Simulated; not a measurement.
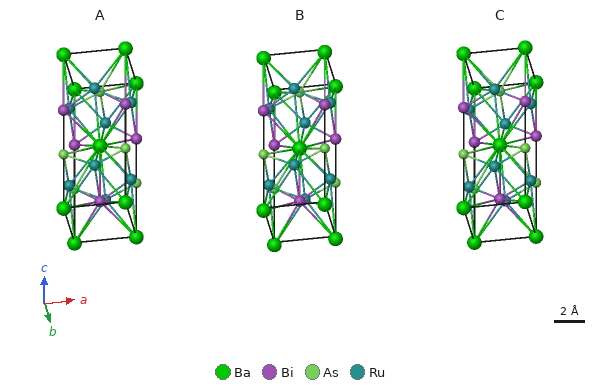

3 geometries from one relaxation of crystalline BaBiAsRu2 (a generated structure, set up in I4mm) (coarse preliminary run), in shuffled order. Style: ball-and-stick. Shown: the conventional cell (2 times the calculation's cell), from a free direction. Lengths and directions refer to the drawn axes.

Level of theory: DFT PBEsol, scalar-relativistic, plane waves, PAW. (plane-wave cutoff 420 eV; k-point mesh 6 × 6 × 6; occupations gaussian; smearing width 0.1 eV; no spin polarisation; cell and atoms relaxed; force threshold 0.05 eV/Å; at most 80 steps)

> Order the frames from highest to lowest energy.

C, A, B. They are steps 0, 1, 6, at +0.839 eV per cell of the calculation, +0.100 eV per cell of the calculation relative to the last. The largest move relative to the cell is that of the Ba atom, 0.21 Å along −c. By element the largest moves are Ba 0.21 Å, Ru 0.17 Å, Bi 0.17 Å, As 0.04 Å. The drawn cell changes as follows: a = b 4.296 → 4.266 Å (−0.7 %), c 12.797 → 12.648 Å (−1.2 %); the volume changes by −2.6 %. Near-neighbour distances that change, for instance: Ba–Ru 3.854 → 3.502 Å, Ba–Ru 3.854 → 4.139 Å, Bi–Ru 2.492 → 2.659 Å, As–Ba 3.603 → 3.445 Å. The space group stays I4mm (No. 107). The energy falls by 0.839 eV per cell of the calculation in 5 accepted moves (6 points after the start). The largest force component goes from 4.2 to 0.02 eV/Å. The pressure goes from 3.27 to −0.07 GPa. The SCF was repeated once at an unchanged geometry on a basis and grid sized afresh for the cell, which shifted the energy by 0.5 meV per cell of the calculation at most. Cost: 79 s on 2 threads of Intel(R) Xeon(R) Platinum 8259CL CPU @ 2.50GHz (Skylake/Cascade Lake), with other jobs on the host, peak memory 0.56 GiB.
